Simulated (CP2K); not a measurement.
# PBE/def2-SVPD run of BPH6 (SMILES [BH3-][PH3+])

What is the energy change on altering one bond length of BPH6 at PBE/def2-SVPD? 

Program for the calculation: CP2K 2026.2.

## (1) The structure to begin with

BPH6 has 8 atoms, charge 0, and is taken as a singlet. SMILES: `[BH3-][PH3+]`. The coordinates come from a PBE0-D4/def2-TZVP relaxation.

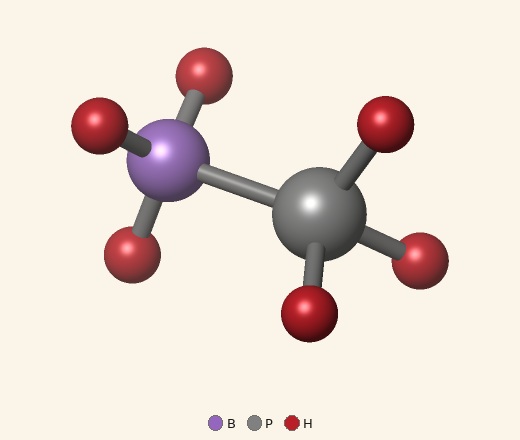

Viewed from a chosen angle; boron purple, phosphorus grey, hydrogen red.

## (2) The energy at PBE/def2-SVPD

The input, molecule.xyz:

```xyz
8

B     -0.556100     0.227200    -0.914000
P      0.433900    -0.181600     0.667700
H     -1.693400     0.343100    -0.520100
H     -0.367800    -0.730200    -1.628000
H     -0.055500     1.254200    -1.309900
H      0.418800     0.755700     1.718800
H      1.823100    -0.380300     0.547100
H      0.089200    -1.345200     1.382600
```

The input, calc.inp:

```
&GLOBAL
    PROJECT_NAME calc
    RUN_TYPE ENERGY
    PRINT_LEVEL MEDIUM
&END GLOBAL
&FORCE_EVAL
    METHOD Quickstep
    &DFT
        BASIS_SET_FILE_NAME ./def2_svpd.basis
        POTENTIAL_FILE_NAME POTENTIAL
        CHARGE 0
        MULTIPLICITY 1
        &QS
            METHOD GAPW
            EPS_DEFAULT 1.0E-10
        &END QS
        &MGRID
            CUTOFF 280
            REL_CUTOFF 50
            NGRIDS 4
        &END MGRID
        # cluster boundary conditions
        &POISSON
            PERIODIC NONE
            POISSON_SOLVER WAVELET
        &END POISSON
        # SCF settings
        &SCF
            SCF_GUESS ATOMIC
            EPS_SCF 1.0E-07
            MAX_SCF 100
            ADDED_MOS 3
            &DIAGONALIZATION
                ALGORITHM STANDARD
            &END DIAGONALIZATION
            &MIXING
                METHOD BROYDEN_MIXING
                ALPHA 0.3
                NBUFFER 4
            &END MIXING
        &END SCF
        &XC
            &XC_FUNCTIONAL
                &GGA_X_PBE
                &END GGA_X_PBE
                &GGA_C_PBE
                &END GGA_C_PBE
            &END XC_FUNCTIONAL
        &END XC
        # extra output
        &PRINT
            &MOMENTS
                PERIODIC F
                REFERENCE COM
                MAX_MOMENT 1
            &END MOMENTS
            &MO ON
                ENERGIES T
                OCCUPATION_NUMBERS T
                NDIGITS 6
                &EACH
                    QS_SCF 0
                &END EACH
                ADD_LAST NUMERIC
            &END MO
            &LOWDIN ON
            &END LOWDIN
            &HIRSHFELD OFF
            &END HIRSHFELD
        &END PRINT
    &END DFT
    &SUBSYS
        &CELL
            ABC [angstrom] 15.1 15.1 15.1
            PERIODIC NONE
        &END CELL
        &TOPOLOGY
            COORD_FILE_NAME molecule.xyz
            COORD_FILE_FORMAT XYZ
            &CENTER_COORDINATES
            &END CENTER_COORDINATES
        &END TOPOLOGY
        &KIND B
            BASIS_SET def2-SVPD
            POTENTIAL ALL
            LEBEDEV_GRID 194
            RADIAL_GRID 100
        &END KIND
        &KIND P
            BASIS_SET def2-SVPD
            POTENTIAL ALL
            LEBEDEV_GRID 194
            RADIAL_GRID 100
        &END KIND
        &KIND H
            BASIS_SET def2-SVPD
            POTENTIAL ALL
            LEBEDEV_GRID 194
            RADIAL_GRID 100
        &END KIND
    &END SUBSYS
&END FORCE_EVAL
```

On the command line:

```console
OMP_NUM_THREADS=1 cp2k.psmp -i calc.inp > calc.out 2>&1
```

Output:

```text
CP2K| version string:                                       CP2K version 2026.2
[...]
 GLOBAL| Method name                                                        CP2K
[...]
 GLOBAL| Run type                                                         ENERGY
[...]
 DFT| Spin restricted Kohn-Sham (RKS) calculation                            RKS
 DFT| Multiplicity                                                             1
[...]
 DFT| Charge                                                                   0
[...]
 FUNCTIONAL| GGA_X_PBE:
[...]
 FUNCTIONAL| GGA_C_PBE:
[...]
 QS| Method:                                                                GAPW
[...]
 QS| Density cutoff [a.u.]:                                                140.0
[...]
 QS| Relative density cutoff [a.u.]:                                        25.0
[...]
                             - Atoms:                                          8
[...]
                             - Spherical basis functions:                     92
[...]
 Number of electrons:                                                         26
[...]
     1 NoMix/Diag. 0.30E+00    4.8     0.64374299      -369.5560934779 -3.70E+02
[...]
    42 Broy./Diag. 0.30E+00    4.1     0.00000009      -369.4374702339  1.82E-09
  *** SCF run converged in    42 steps ***
[...]
  Overlap energy of the core charge distribution:               0.00001179406626
  Self energy of the core charge distribution:               -172.32292144370371
  Core Hamiltonian energy:                                   -197.04133104372858
  Hartree energy:                                              42.13347057602909
  Exchange-correlation energy:                                 -6.05566317807470
[...]
                     Mulliken Population Analysis
 #  Atom  Element  Kind  Atomic population                           Net charge
       1     B        1          6.414825                             -1.414825
       2     P        2         15.568288                             -0.568288
       3     H        3          0.638290                              0.361710
       4     H        3          0.638190                              0.361810
       5     H        3          0.638296                              0.361704
       6     H        3          0.700719                              0.299281
       7     H        3          0.700693                              0.299307
       8     H        3          0.700699                              0.299301
 # Total charge                             26.000000                 -0.000000
[...]
  Dipole moment [Debye]
    X=  0.2025078E+01 Y= -0.8362119E+00 Z=  0.3235534E+01  Total=      3.9075408
 ENERGY| Total FORCE_EVAL ( QS ) energy [hartree]           -369.437470233852594
[...]
```

It took 3.1 min on 1 thread of Arm Neoverse V1, shared host; peak memory 2.3 GiB.

## (3) The distorted shape

The input, molecule.xyz:

```xyz
8

B     -0.706277    -0.080894    -0.795232
P      0.283723    -0.489694     0.786468
H     -1.843577     0.035006    -0.401332
H     -0.517977    -1.038294    -1.509232
H     -0.055500     1.254200    -1.309900
H      0.268623     0.447606     1.837568
H      1.672923    -0.688394     0.665868
H     -0.060977    -1.653294     1.501368
```

The input, molecule.inp:

```
&GLOBAL
  PROJECT_NAME molecule
  RUN_TYPE ENERGY
  PRINT_LEVEL MEDIUM
&END GLOBAL

&FORCE_EVAL
  METHOD QUICKSTEP
  &DFT
    BASIS_SET_FILE_NAME ./def2_svpd.basis
    POTENTIAL_FILE_NAME POTENTIAL
    &QS
      METHOD GAPW
      EPS_DEFAULT 1.0E-10
    &END QS
    &MGRID
      CUTOFF 280
      REL_CUTOFF 50
      NGRIDS 4
    &END MGRID
    &POISSON
      PERIODIC NONE
      POISSON_SOLVER WAVELET
    &END POISSON
    &SCF
      SCF_GUESS ATOMIC
      EPS_SCF 1.0E-07
      MAX_SCF 100
      ADDED_MOS 3
      &DIAGONALIZATION
        ALGORITHM STANDARD
      &END DIAGONALIZATION
      &MIXING
        METHOD DIRECT_P_MIXING
        ALPHA 0.4
      &END MIXING
    &END SCF
    &XC
      &XC_FUNCTIONAL
        &GGA_X_PBE
        &END GGA_X_PBE
        &GGA_C_PBE
        &END GGA_C_PBE
      &END XC_FUNCTIONAL
    &END XC
    &PRINT
      &MOMENTS
        PERIODIC F
        REFERENCE COM
        MAX_MOMENT 1
      &END MOMENTS
      &MO ON
        ENERGIES T
        OCCUPATION_NUMBERS T
        NDIGITS 6
        &EACH
          QS_SCF 0
        &END EACH
        ADD_LAST NUMERIC
      &END MO
      &LOWDIN ON
      &END LOWDIN
      &HIRSHFELD OFF
      &END HIRSHFELD
      &MO_MOLDEN ON
        NDIGITS 8
      &END MO_MOLDEN
    &END PRINT
  &END DFT
  &SUBSYS
    &CELL
      ABC 15.1 15.1 15.1
      PERIODIC NONE
    &END CELL
    &TOPOLOGY
      COORD_FILE_NAME molecule.xyz
      COORD_FILE_FORMAT XYZ
      &CENTER_COORDINATES
      &END CENTER_COORDINATES
    &END TOPOLOGY
    &KIND B
      BASIS_SET def2-SVPD
      POTENTIAL ALL
      LEBEDEV_GRID 194
      RADIAL_GRID 100
    &END KIND
    &KIND P
      BASIS_SET def2-SVPD
      POTENTIAL ALL
      LEBEDEV_GRID 194
      RADIAL_GRID 100
    &END KIND
    &KIND H
      BASIS_SET def2-SVPD
      POTENTIAL ALL
      LEBEDEV_GRID 194
      RADIAL_GRID 100
    &END KIND
  &END SUBSYS
&END FORCE_EVAL
```

On the command line:

```console
OMP_NUM_THREADS=1 cp2k.psmp -i molecule.inp -o molecule.out
```

Output:

```text
CP2K| version string:                                       CP2K version 2026.2
[...]
 GLOBAL| Method name                                                        CP2K
[...]
 GLOBAL| Run type                                                         ENERGY
[...]
 DFT| Spin restricted Kohn-Sham (RKS) calculation                            RKS
 DFT| Multiplicity                                                             1
[...]
 DFT| Charge                                                                   0
[...]
 FUNCTIONAL| GGA_X_PBE:
[...]
 FUNCTIONAL| GGA_C_PBE:
[...]
 QS| Method:                                                                GAPW
[...]
 QS| Density cutoff [a.u.]:                                                140.0
[...]
 QS| Relative density cutoff [a.u.]:                                        25.0
[...]
                             - Atoms:                                          8
[...]
                             - Spherical basis functions:                     92
[...]
 Number of electrons:                                                         26
[...]
     1 P_Mix/Diag. 0.40E+00    4.5     0.43772203      -369.4859671286 -3.69E+02
[...]
    14 DIIS/Diag.  0.52E-07    3.7     0.00000004      -369.4107114404  2.27E-13
  *** SCF run converged in    14 steps ***
[...]
  Overlap energy of the core charge distribution:               0.00000800222650
  Self energy of the core charge distribution:               -172.32292144370371
  Core Hamiltonian energy:                                   -197.20604375431418
  Hartree energy:                                              42.27251607572504
  Exchange-correlation energy:                                 -5.98498989893584
[...]
                     Mulliken Population Analysis
 #  Atom  Element  Kind  Atomic population                           Net charge
       1     B        1          6.175636                             -1.175636
       2     P        2         15.558485                             -0.558485
       3     H        3          0.651487                              0.348513
       4     H        3          0.651362                              0.348638
       5     H        3          0.849276                              0.150724
       6     H        3          0.704375                              0.295625
       7     H        3          0.704320                              0.295680
       8     H        3          0.705059                              0.294941
 # Total charge                             26.000000                  0.000000
[...]
  Dipole moment [Debye]
    X=  0.1835588E+01 Y= -0.1310630E+01 Z=  0.3468403E+01  Total=      4.1372635
 ENERGY| Total FORCE_EVAL ( QS ) energy [hartree]           -369.410711440366242
[...]
```

It took 56 s on 1 thread of Arm Neoverse V1, shared host; peak memory 1.5 GiB.

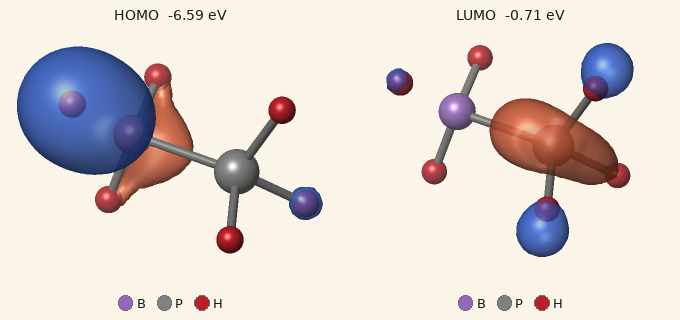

Frontier orbitals of this run, surfaces at ±0.2 Å^-3/2.

## (4) Results

At PBE/def2-SVPD:

| quantity | value |
| --- | --- |
| first shape: total energy | -369.43747 Eh |
| first shape: dipole moment | 3.91 D |
| first shape: HOMO energy | -7.26 eV |
| first shape: LUMO energy | -0.61 eV |
| first shape: HOMO–LUMO gap | 6.65 eV |
| distorted shape: total energy | -369.41071 Eh |
| distorted shape: dipole moment | 4.14 D |
| distorted shape: HOMO energy | -6.59 eV |
| distorted shape: LUMO energy | -0.71 eV |
| distorted shape: HOMO–LUMO gap | 5.88 eV |
| energy change with the B1–H5 bond stretched from 1.209 to 1.572 Å | 0.728 eV |

In words: With the B1–H5 bond stretched from 1.209 to 1.572 Å the energy rises by 0.73 eV (16.8 kcal/mol). The first shape isn't relaxed at this level, so the change isn't measured from a minimum. Mulliken charges (first shape) run from -1.41 on B1 to +0.36 on H4; in a basis this large or diffuse they mean little.
